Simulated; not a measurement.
**I(V) of Cr(110) / 4.5 Å / 3 layers Fe(110) / 5.5 Å / Cr(110)**

Does scattering inside the middle film matter for Cr(110) / 4.5 Å / 3 layers Fe(110) / 5.5 Å / Cr(110)?

Method: plane-wave DFT, PBE, PAW files, collinear spin; density and current solved under bias between two reservoirs (Landauer), atoms on ideal sites; PAW set soft_1.

### 1. Set-up

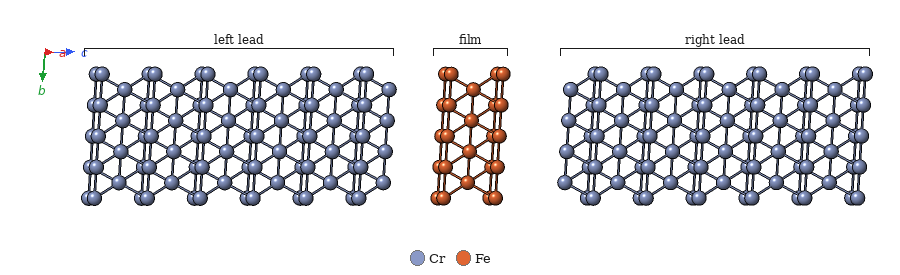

The cell as given, from the side, with the c axis across the page (chromium light blue, iron orange). 1×4×1 cells are drawn. Some periodic images of atoms are drawn too.

The cell holds 27 atoms: 24 Cr and 3 Fe. Its edges and angles: a = 2.498 Å, b = 2.498 Å, c = 72.868 Å, α = 90.0°, β = 90.0°, γ = 109.5°. It derives from Cr and Fe. Regions: left lead, 12 atoms (12 Cr); right lead, 12 atoms (12 Cr); film, 3 atoms (3 Fe). Vacuum lies along c.

### 2. With a voltage probe of 25 meV

The density is solved on a 8×8 mesh with one point along the slab's normal, since vacuum closes the cell; the transmission takes a finer 16×16 mesh, because tunnelling weighs small parts of the zone. The current is taken at 300 K, and the energy step of 0.036 eV resolves that Fermi function; the density is filled with the wider smearing of 0.1 eV, which the coarser mesh needs. The outer part of each lead acts as a reservoir. The middle film gets a voltage probe: a level width of 0.025 eV and a Fermi level of its own, at which no net current enters it.

s

input.yaml reads:

```yaml
crystal:
  lattice:
    - [1.44195, -2.0392252463, 0.0]
    - [1.44195, 2.0392252463, 0.0]
    - [0.0, 0.0, 72.868028471]
  atoms:
    - { symbol: Cr, position: [0.0, 0.0, 0.0960640784] }
    - { symbol: Cr, position: [0.5, 0.5, 0.1240492632] }
    - { symbol: Cr, position: [0.0, 0.0, 0.1520344481] }
    - { symbol: Cr, position: [0.5, 0.5, 0.1800196329] }
    - { symbol: Cr, position: [0.0, 0.0, 0.2080048178] }
    - { symbol: Cr, position: [0.5, 0.5, 0.2359900026] }
    - { symbol: Cr, position: [0.0, 0.0, 0.2639751875] }
    - { symbol: Cr, position: [0.5, 0.5, 0.2919603723] }
    - { symbol: Cr, position: [0.0, 0.0, 0.3199455572] }
    - { symbol: Cr, position: [0.5, 0.5, 0.347930742] }
    - { symbol: Cr, position: [0.0, 0.0, 0.3759159269] }
    - { symbol: Cr, position: [0.5, 0.5, 0.4039011117] }
    - { symbol: Fe, position: [0.0, 0.0, 0.4656565907], spin: 3.0 }
    - { symbol: Fe, position: [0.5, 0.5, 0.4931382801], spin: 3.0 }
    - { symbol: Fe, position: [0.0, 0.0, 0.5206199695], spin: 3.0 }
    - { symbol: Cr, position: [0.5, 0.5, 0.5960988883] }
    - { symbol: Cr, position: [0.0, 0.0, 0.6240840731] }
    - { symbol: Cr, position: [0.5, 0.5, 0.652069258] }
    - { symbol: Cr, position: [0.0, 0.0, 0.6800544428] }
    - { symbol: Cr, position: [0.5, 0.5, 0.7080396277] }
    - { symbol: Cr, position: [0.0, 0.0, 0.7360248125] }
    - { symbol: Cr, position: [0.5, 0.5, 0.7640099974] }
    - { symbol: Cr, position: [0.0, 0.0, 0.7919951822] }
    - { symbol: Cr, position: [0.5, 0.5, 0.8199803671] }
    - { symbol: Cr, position: [0.0, 0.0, 0.8479655519] }
    - { symbol: Cr, position: [0.5, 0.5, 0.8759507368] }
    - { symbol: Cr, position: [0.0, 0.0, 0.9039359216] }
magnetization:
  spin_polarized: true
kpoints:
  mp_grid: { grid: [8, 8, 1] }
hamiltonian:
  xc: pbe
  pseudopotentials: { kind: paw, paw: { folder: soft_1 } }
scf:
  occupations: { method: fermi_dirac, width: 0.1 }
  max_iter: 80
output:
  current_voltage:
    leads: [[5, 7], [20, 22]]
    bias: [0.5]
    kmesh: [16, 16]
    de: 0.036
    electrode_ends: [11, 15]
    voltage_probe: { sites: [12, 14], broadening: 0.025 }
  write_potential: true
  write_density: true
  volumetric_format: npy
```

Started as:

```bash
$ dft run input.yaml --threads 4 --pin off --max-ram 15360MiB --backend cpu --events-out ev --progress --plain --runs-dir out
```

Numbers of over 12 decimals in the logs are rounded to 6 here.

Output:

```text
Engine: dft, aarch64-unknown-linux-gnu
Pseudopotentials: kind: paw
Pseudopotential: Cr, paw, valence charge 14, recommended cutoff 420 eV (normal), soft_1/Cr.paw
Pseudopotential: Fe, paw, valence charge 16, recommended cutoff 420 eV (normal), soft_1/Fe.paw
Functional definition: PBE
  parameter kappa = 0.804
  parameter beta = 0.066725
  exchange = pbe_x(kappa = kappa, mu = beta*pi^2/3)
  correlation = pbe_c(beta = beta)
Crystal: 27 atoms, lattice volume = 428.531 Å³
Basis set: ecut = 420 eV, 8301 PW (Γ)
Bands: 236, of which v1, the nominal top of the filled ones, is band 192 counted from 1 (191 counted from 0)
Symmetry: 4 space group operations
Space group: Cmm2 (ITA 35), of the structure as read, at distance tolerance 7.5e-5 Å
Magnetic group: BNS 35.165 (UNI 263), of the structure as read, at distance tolerance 7.5e-5 Å
k-points: 21 of 64
Non-local potential: Cr, projectors of the file, l = 0: 3, l = 1: 2, l = 2: 3, l = 3: 1
Non-local potential: Fe, projectors of the file, l = 0: 3, l = 1: 2, l = 2: 3, l = 3: 1
PAW form: soft (Blöchl's): semilocal exchange-correlation on the pseudo side does not see the compensation charge
PAW one-centre angular grid: Cr, 590 points (default); XC on 64 Gauss nodes
PAW one-centre angular grid: Fe, 590 points (default); XC on 64 Gauss nodes
Starting moments: Σ|m| = 9 μB on 3 of 27 sites
Initial wavefunctions: pseudopotential atomic-orbital guess
Functional: x = pbe(κ = 0.804, μ = 0.219515), c = pbe(β = 0.066725)
SCF iter   1: F=—  HF=-94546.723573 eV  |F-HF|=—  |Δ(HF+E_count)|=         —  Δρ=9.92e-2 (↑9.88e-2 ↓9.92e-2)  dr2=2.09e2  dr2_m=2.51e-1  M=8.078 μB ∫|m|=8.217 μB  β_m=0.30  ethr=3.10e-3  ⟨swp⟩=7.0  Hψ=39268  notcnv=0
Mixer restart at iter 1: flushing history
preconditioner: auto → LDOS  [metal: Δε(μ)=0.010 eV  Ē_g=4.231 eV  σ=0.100 eV  W_gap=0.02  n_scr=82 (ndim 8)  ℏωp=23.2 eV  f_vac=0.203  D(μ)=19.38/eV (n_scr^D=158)]
spin=Collinear: LDOS preconditioning applied to the charge; magnetization (m = ρ↑ − ρ↓) channel mixes plain (no charge-response kernel on spin).
SCF iter   2: F=—  HF=-94502.131646 eV  |F-HF|=—  |Δ(HF+E_count)|=    4.46e1  Δρ=2.67e-2 (↑2.67e-2 ↓2.67e-2)  dr2=1.55e1  dr2_m=8.93e-2  M=8.233 μB ∫|m|=8.373 μB  β_m=0.35  ethr=3.10e-3  ⟨swp⟩=3.4  Hψ=26166  notcnv=0  defer=2
SCF iter   3: F=—  HF=-94500.104913 eV  |F-HF|=—  |Δ(HF+E_count)|=    2.03e0  Δρ=1.17e-2 (↑1.12e-2 ↓1.17e-2)  dr2=1.21e0  dr2_m=2.99e-2  M=8.108 μB ∫|m|=8.305 μB  β_m=0.53  ethr=3.10e-3  ⟨swp⟩=2.6  Hψ=16634  notcnv=0
SCF iter   4: F=—  HF=-94500.521030 eV  |F-HF|=—  |Δ(HF+E_count)|=   4.16e-1  Δρ=6.37e-3 (↑6.37e-3 ↓3.37e-3)  dr2=6.41e-1  dr2_m=2.80e-2  M=8.190 μB ∫|m|=8.430 μB  β_m=0.48  ethr=3.14e-4  ⟨swp⟩=4.8  Hψ=27010  notcnv=0  defer=1
SCF iter   5: F=—  HF=-94500.550141 eV  |F-HF|=—  |Δ(HF+E_count)|=   2.91e-2  Δρ=2.20e-3 (↑1.87e-3 ↓2.20e-3)  dr2=1.36e-1  dr2_m=2.88e-3  M=8.061 μB ∫|m|=8.335 μB  β_m=0.66  ethr=1.67e-4  ⟨swp⟩=3.4  Hψ=22273  notcnv=0  defer=1
SCF iter   6: F=—  HF=-94500.582924 eV  |F-HF|=—  |Δ(HF+E_count)|=   3.28e-2  Δρ=1.54e-3 (↑1.54e-3 ↓1.18e-3)  dr2=1.99e-2  dr2_m=1.53e-3  M=8.077 μB ∫|m|=8.377 μB  β_m=0.63  ethr=3.53e-5  ⟨swp⟩=3.6  Hψ=16813  notcnv=0  defer=2
SCF iter   7: F=—  HF=-94500.587104 eV  |F-HF|=—  |Δ(HF+E_count)|=   4.18e-3  Δρ=4.02e-4 (↑3.23e-4 ↓4.02e-4)  dr2=1.63e-3  dr2_m=1.86e-4  M=8.060 μB ∫|m|=8.367 μB  β_m=0.70  ethr=5.17e-6  ⟨swp⟩=3.8  Hψ=22059  notcnv=0  defer=1
SCF iter   8: F=—  HF=-94500.587873 eV  |F-HF|=—  |Δ(HF+E_count)|=   7.69e-4  Δρ=3.14e-4 (↑3.14e-4 ↓1.98e-4)  dr2=1.45e-3  dr2_m=5.82e-5  M=8.062 μB ∫|m|=8.374 μB  β_m=0.58  ethr=4.24e-7  ⟨swp⟩=2.9  Hψ=20675  notcnv=0
SCF iter   9: F=—  HF=-94500.587762 eV  |F-HF|=—  |Δ(HF+E_count)|=   1.11e-4  Δρ=1.04e-4 (↑1.04e-4 ↓7.00e-5)  dr2=2.12e-4  dr2_m=6.10e-6  M=8.059 μB ∫|m|=8.374 μB  β_m=0.62  ethr=3.77e-7  ⟨swp⟩=2.2  Hψ=13859  notcnv=0
[...]
SCF iter  34: F=-94500.587751 eV  HF=-94500.587751 eV  |F-HF|=6.16e-7  |Δ(HF+E_count)|=   3.71e-9  Δρ=8.85e-7 (↑8.85e-7 ↓8.29e-7)  dr2=6.31e-7  dr2_m=7.14e-11  M=8.060 μB ∫|m|=8.377 μB  β_m=1.00  ethr=2.85e-12  ⟨swp⟩=3.8  Hψ=19908  notcnv=0  κ⁻¹=4.5e-6(r=8)
SCF iter  35: F=-94500.587750 eV  HF=-94500.587751 eV  |F-HF|=8.16e-7  |Δ(HF+E_count)|=   4.15e-9  Δρ=1.07e-6 (↑1.07e-6 ↓9.06e-7)  dr2=8.39e-7  dr2_m=9.78e-11  M=8.060 μB ∫|m|=8.377 μB  ethr=2.85e-12  ⟨swp⟩=4.1  Hψ=25838  notcnv=0
Mixer restart at iter 35: flushing history
iter 36 has the input of iteration 17 again, and its energy change is against the last iteration that had it
SCF iter  36: F=-94500.587751 eV  HF=-94500.587751 eV  |F-HF|=9.97e-9  |Δ(HF+E_count)|=  5.82e-11  Δρ=6.06e-7 (↑6.06e-7 ↓4.55e-7)  dr2=1.08e-8  dr2_m=2.26e-10  M=8.060 μB ∫|m|=8.377 μB  ethr=2.85e-12  ⟨swp⟩=3.5  Hψ=34346  notcnv=0
WARN: iteration 36: there is no memory in which an SCF minimises its free energy, or in which one mixes in the place of another whose close was not accepted (`scf.algorithm`, `scf.convergence.dm_fallback`, `scf.lower_state_search`): it takes a memory limit of about 16.62 GiB, over the 14.40 GiB that it is held to. This SCF ends though an eigenvalue still changes (`output.eigenvalues`); the run can end on another stat [...]
SCF 1 converged in 36 iterations: F = -94500.587751 eV  dr2 = 1.08e-8
  greatest PAW one-centre occupation: 1.001 electrons in one spin orbital (limit 2), on the Fe atom at site 12 (counted from 0), in its partial waves of l = 1
bias +0 V, iteration  1: dr2 3.35e-2 eV, mean Fermi level 12.8536 eV
bias +0 V, iteration  2: dr2 1.48e-2 eV, mean Fermi level 12.8558 eV
bias +0 V, iteration  3: dr2 1.15e-3 eV, mean Fermi level 12.8566 eV
bias +0 V, iteration  4: dr2 1.04e-4 eV, mean Fermi level 12.8568 eV
bias +0 V, iteration  5: dr2 1.47e-5 eV, mean Fermi level 12.8569 eV
bias +0 V, iteration  6: dr2 1.09e-5 eV, mean Fermi level 12.8570 eV
bias +0 V, iteration  7: dr2 3.71e-6 eV, mean Fermi level 12.8570 eV
bias +0 V, iteration  8: dr2 5.88e-7 eV, mean Fermi level 12.8571 eV
bias +0 V, iteration  9: dr2 3.63e-8 eV, mean Fermi level 12.8570 eV
transmission: 658 of 6570 steps passed
transmission: 1317 of 6570 steps passed
[...]
transmission: 6570 of 6570 steps passed
bias +0.5 V, iteration  1: dr2 9.05e2 eV, mean Fermi level 12.8239 eV
bias +0.5 V, iteration  2: dr2 1.36e2 eV, mean Fermi level 12.8511 eV
bias +0.5 V, iteration  3: dr2 4.58e0 eV, mean Fermi level 12.8231 eV
bias +0.5 V, iteration  4: dr2 2.06e-1 eV, mean Fermi level 12.8475 eV
bias +0.5 V, iteration  5: dr2 3.55e-2 eV, mean Fermi level 12.8459 eV
[...]
bias +0.5 V, iteration 14: dr2 4.96e-6 eV, mean Fermi level 12.8465 eV
bias +0.5 V, iteration 15: dr2 1.23e-6 eV, mean Fermi level 12.8466 eV
bias +0.5 V, iteration 16: dr2 4.29e-7 eV, mean Fermi level 12.8466 eV
bias +0.5 V, iteration 17: dr2 2.48e-7 eV, mean Fermi level 12.8466 eV
bias +0.5 V, iteration 18: dr2 6.26e-8 eV, mean Fermi level 12.8466 eV
transmission: 658 of 6570 steps passed
transmission: 1317 of 6570 steps passed
[...]
transmission: 6570 of 6570 steps passed
bias +0.5 V, iteration  1: dr2 1.74e1 eV, mean Fermi level 12.8618 eV
bias +0.5 V, iteration  2: dr2 2.12e0 eV, mean Fermi level 12.8666 eV
bias +0.5 V, iteration  3: dr2 1.10e-1 eV, mean Fermi level 12.8619 eV
bias +0.5 V, iteration  4: dr2 5.23e-2 eV, mean Fermi level 12.8656 eV
bias +0.5 V, iteration  5: dr2 3.02e-3 eV, mean Fermi level 12.8621 eV
bias +0.5 V, iteration  6: dr2 4.12e-3 eV, mean Fermi level 12.8617 eV
bias +0.5 V, iteration  7: dr2 2.28e-4 eV, mean Fermi level 12.8626 eV
bias +0.5 V, iteration  8: dr2 3.60e-5 eV, mean Fermi level 12.8623 eV
bias +0.5 V, iteration  9: dr2 2.37e-5 eV, mean Fermi level 12.8623 eV
bias +0.5 V, iteration 10: dr2 1.65e-5 eV, mean Fermi level 12.8623 eV
bias +0.5 V, iteration 11: dr2 2.32e-6 eV, mean Fermi level 12.8623 eV
bias +0.5 V, iteration 12: dr2 2.88e-6 eV, mean Fermi level 12.8623 eV
bias +0.5 V, iteration 13: dr2 3.14e-6 eV, mean Fermi level 12.8624 eV
[...]
transmission: 658 of 6570 steps passed
transmission: 1317 of 6570 steps passed
[...]
transmission: 6570 of 6570 steps passed
[...]
bias +0.5 V, iteration 12: dr2 1.26e-7 eV, mean Fermi level 12.8554 eV
bias +0.5 V, iteration 13: dr2 1.57e-7 eV, mean Fermi level 12.8554 eV
bias +0.5 V, iteration 14: dr2 4.21e-7 eV, mean Fermi level 12.8554 eV
bias +0.5 V, iteration 15: dr2 1.04e-7 eV, mean Fermi level 12.8554 eV
bias +0.5 V, iteration 16: dr2 3.93e-8 eV, mean Fermi level 12.8554 eV
transmission: 658 of 6570 steps passed
transmission: 1317 of 6570 steps passed
[...]
transmission: 6570 of 6570 steps passed
bias +0.5 V, iteration  1: dr2 5.33e-3 eV, mean Fermi level 12.8556 eV
bias +0.5 V, iteration  2: dr2 1.89e-3 eV, mean Fermi level 12.8557 eV
bias +0.5 V, iteration  3: dr2 1.36e-4 eV, mean Fermi level 12.8556 eV
bias +0.5 V, iteration  4: dr2 1.09e-5 eV, mean Fermi level 12.8558 eV
bias +0.5 V, iteration  5: dr2 6.67e-6 eV, mean Fermi level 12.8557 eV
bias +0.5 V, iteration  6: dr2 3.57e-7 eV, mean Fermi level 12.8557 eV
bias +0.5 V, iteration  7: dr2 3.98e-8 eV, mean Fermi level 12.8557 eV
transmission: 658 of 6570 steps passed
transmission: 1317 of 6570 steps passed
[...]
transmission: 6570 of 6570 steps passed
Initial density: read from a saved state, or passed on in memory by an earlier SCF of this step, an earlier step, the calling program or the single point that the run made first
Starting moments: Σ|m| = 9 μB on 3 of 27 sites; this step starts from the density that it was given
iter 1 solved again at ethr=7.90e-12 eV; its pass at ethr=2.60e-7 eV (dr2=3.03e-8 eV) is discarded
SCF iter   1: F=—  HF=-94500.587751 eV  |F-HF|=—  |Δ(HF+E_count)|=         —  Δρ=6.06e-7 (↑6.06e-7 ↓4.55e-7)  dr2=1.08e-8  dr2_m=2.25e-10  M=8.060 μB ∫|m|=8.377 μB  ethr=7.90e-12  ⟨swp⟩=1.3  Hψ=118315  notcnv=0
preconditioner: auto → LDOS  [metal: Δε(μ)=0.009 eV  Ē_g=3.305 eV  σ=0.100 eV  W_gap=0.02  n_scr=82 (ndim 8)  ℏωp=23.2 eV  f_vac=0.207  D(μ)=23.49/eV (n_scr^D=258)]
spin=Collinear: LDOS preconditioning applied to the charge; magnetization (m = ρ↑ − ρ↓) channel mixes plain (no charge-response kernel on spin).
SCF iter   2: F=—  HF=-94534.879213 eV  |F-HF|=—  |Δ(HF+E_count)|=    3.43e1  Δρ=1.86e-1 (↑1.27e-1 ↓1.86e-1)  dr2=4.61e4  dr2_m=2.13e1  M=1.511 μB ∫|m|=3.381 μB  ethr=2.60e-7  ⟨swp⟩=3.3  Hψ=104165  notcnv=0
WARN: iteration 2: there is no memory for the model Hessian by which an SCF minimises its free energy: with it that takes a memory limit of about 15.28 GiB, over the 14.40 GiB that it is held to. The SCF goes on without it; the run can end on another state than with more memory. The budget is ten elevenths of this run's memory maximum, which was set by `override`, `--max-ram`. Only more of that lifts it, as far as th [...]
SCF iter   3: F=—  HF=-94501.501154 eV  |F-HF|=—  |Δ(HF+E_count)|=    3.34e1  Δρ=2.54e-2 (↑2.54e-2 ↓2.46e-2)  dr2=8.93e2  dr2_m=3.55e-1  M=7.534 μB ∫|m|=10.640 μB  ethr=2.60e-7  ⟨swp⟩=1.4  Hψ=80731  notcnv=0
SCF iter   4: F=—  HF=-94511.277450 eV  |F-HF|=—  |Δ(HF+E_count)|=    9.78e0  Δρ=9.30e-2 (↑9.30e-2 ↓9.15e-2)  dr2=2.50e4  dr2_m=2.78e-1  M=7.468 μB ∫|m|=10.483 μB  ethr=7.36e-7  ⟨swp⟩=1.3  Hψ=81068  notcnv=0
WARN: The output density's exchange-correlation potential varies sharply where the density is thin. Do not read a vacuum level from v_tot or v_xc, or from such a field of the output density. On a cell that repeats whose density bears no net charge and no dipole along the vacuum's axis use v_es (v_loc + v_h of the components); under efield.dipole_correction with no amplitude use v_es + v_field, which holds any externa [...]
SCF converged after 36 iterations
Magnetization: 8.0604 μB (196.0302 up, 187.9698 down)
Absolute magnetization: 8.3782 μB (∫|ρ↑−ρ↓|, with the PAW one-centre terms)
Spin contamination: 1.1283 ħ² per cell (⟨S²⟩ above its minimum at these occupations)
Per-site moments (μB) at R_I (Å): [(-2.6842497984099325e-5, 1.030231), (2.296323278454624e-5, 1.030231), (1.8508964574866123e-5, 1.030231), (-3.237048990355046e-5, 1.030231), (3.863829271601474e-5, 1.030231), (-1.494271087937009e-5, 1.030231), (-4.071681119576869e-5, 1.030231), (-0.000161627, 1.030231), (-0.000436152, 1.030231), (0.00180293, 1.030231), (-0.00643321, 1.030231), (0.00657848, 1.030231), (2.732604, 1.017 [...]
Free energy (F): -94500.587751 eV
Harris-Foulkes:  -94500.587751 eV  (|F-HF|=9.97e-9)
Internal energy: -94499.789521 eV  (E = F + TS)
E sigma→0 (E₀):  -94500.188636 eV
Entropy (-TS):   -0.798230 eV (-29.564 meV/atom)
Fermi energy:    12.851997 eV
--- Per-component energies (eV) ---
  E_band       = -6543.972028
  E_kinetic    = 8228.799409
  E_local      = -577983.950288  (includes V_loc(G=0)·N_el)
  E_nonlocal   = 1883.257684
  E_hartree    = 286367.231479
  E_xc         = -3106.346715
  E_vxc        = -3956.945709  (∫ρ·V_xc dr)
  E_paw        = -33390.772908  (= ΣΔE_a)
  E_vpaw       = -7449.613066  (= ΣTr[D̂ρ^β])
  E_aug_tail   = 0.017967  (compensation charges beyond the density's cutoff)
  E_ewald      = 223501.973851
  E_smearing   = -0.798230  (= −TS)
  E_closure    = 0.000000  (closes the sum)
  Σ components = -94500.587751   (vs F -94500.587751, Δ=0.00e0)
--- Band table (eV; the first three rows and the last of 42) ---
  k-point 0 ↑: bands = [... 188 lower, 12.0341, 12.0754, 12.0758, 12.1128, 12.1974, 12.1980, 12.2275, 12.4138, ... 40 higher]
  k-point 1 ↑: bands = [... 188 lower, 11.9571, 11.9681, 12.1430, 12.2333, 12.2542, 12.3042, 12.3068, 12.3311, ... 40 higher]
  k-point 2 ↑: bands = [... 188 lower, 11.6864, 11.7020, 11.7046, 11.8203, 11.8443, 11.8489, 11.8490, 11.8651, ... 40 higher]
  k-point 20 ↓: bands = [... 188 lower, 13.7582, 13.7590, 13.8179, 13.8213, 13.8329, 13.8338, 13.9114, 13.9121, ... 40 higher]
--- Current–voltage curve ---
  leads      : [5, 7] from 7.00 to 29.43 and [20, 22] from 43.44 to 65.87 Å, reservoirs outside 21.27 and 51.59
  electrodes : end at 29.43 and 43.44 Å
  density    : 485 bands, filled at a thermal energy of 1.000e-1 eV; current at 300 K
  bias (V)   current (A)   every other point   every other energy   edges, levels   drop (V)   electrons moved   misfit (meV)   iterations
        +0      0.0000e0            0.0000e0             0.0000e0        0.0000e0     +0.000            0.00e0           54.3   9
      +0.5     1.4699e-6           1.3703e-6            1.4653e-6       6.8909e-8     +0.477           2.75e-3           59.7   57
  At 0 V the conductance is 3.7110e-6 S, 6.3103e13 S/m².
```

Wall time 2.8 h (4 threads of Arm Neoverse V1, shared host); peak memory 11 GiB.

This step gave:

```
free energy                               : -94500.5878 eV
energy at zero smearing                   : -94500.1886 eV
Fermi energy                              : 12.85 eV
total moment                              : 8.060 μB
absolute moment                           : 8.378 μB
conductance at 0 V                        : 6.31e13 S/m²
conductance at zero bias                  : 0.04790 G₀
current at 0.5 V                          : 1.47e-6 A
voltage drop at 0.5 V                     : 0.4772 V
cell area                                 : 5.881 Å²
I/V at the lowest positive bias, per cell : 0.03794 G₀
```

Cell area 5.881 Å². Table of current through one cell by bias:

| bias (V) | I (μA) | current ampere up (μA) | current_ampere down (μA) |
| --- | --- | --- | --- |
| 0.000 | 0 | 0 | 0 |
| 0.500 | 1.47 | 0.559 | 0.911 |

Curves for up to five of the biases; the window between the two Fermi levels is ±V/2. Transmission per spin, zone mean, spin up against energy, zero at the mean Fermi level; read off at these points:

| energy (eV) | 0 V | 0.5 V |
| --- | --- | --- |
| -0.540 | - | 0.0328 |
| -0.468 | - | 0.0298 |
| -0.360 | - | 0.0173 |
| -0.288 | 0.0245 | 0.0233 |
| -0.216 | 0.0266 | 0.0250 |
| -0.108 | 0.0239 | 0.0184 |
| -0.036 | 0.0332 | 0.0181 |
| 0.000 | 0.0363 | 0.0165 |
| 0.036 | 0.0472 | 0.0170 |
| 0.108 | 0.0372 | 0.0216 |
| 0.216 | 0.0373 | 0.0290 |
| 0.288 | 0.0439 | 0.0300 |
| 0.360 | - | 0.0273 |
| 0.468 | - | 0.0306 |
| 0.540 | - | 0.0311 |

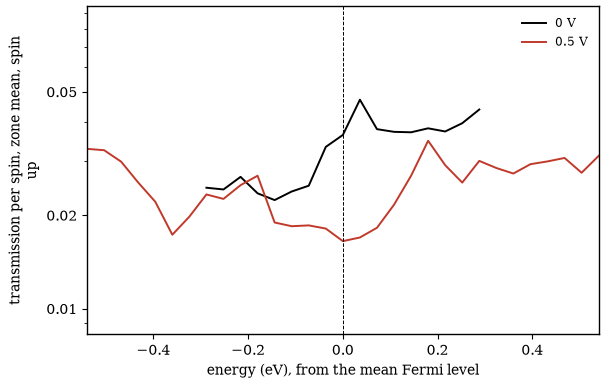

Transmission per spin, zone mean, spin up, plotted against energy.

Curves for up to five of the biases; the window between the two Fermi levels is ±V/2. Table of transmission per spin, zone mean, spin down by energy, zero at the mean Fermi level; read off at these points:

| energy (eV) | 0 V | 0.5 V |
| --- | --- | --- |
| -0.540 | - | 0.0156 |
| -0.432 | - | 0.0158 |
| -0.288 | 0.0221 | 0.0132 |
| -0.216 | 0.0267 | 0.0224 |
| -0.180 | 0.0250 | 0.0241 |
| -0.108 | 0.0255 | 0.0201 |
| -0.072 | 0.0223 | 0.0172 |
| 0.000 | 0.0288 | 0.0160 |
| 0.072 | 0.0335 | 0.0192 |
| 0.180 | 0.0243 | 0.0172 |
| 0.288 | 0.0221 | 0.0215 |
| 0.432 | - | 0.0263 |
| 0.540 | - | 0.0317 |

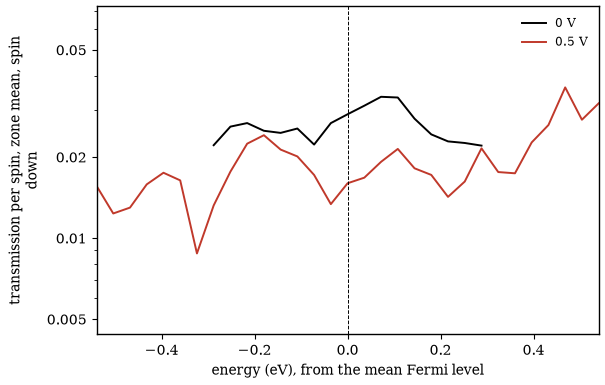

Transmission per spin, zone mean, spin down, plotted against energy.

[end of part 1 of 2]

[Logs are printed without paths, hosts, clocks, repeated set-up lines and the standing remarks that a program may print on its own settings, such as how far it seeks lower states.]

[Hosts, paths, dates, database ids (printed as entryN), source tags and the programs' standing remarks are cut or masked in the printed files.]
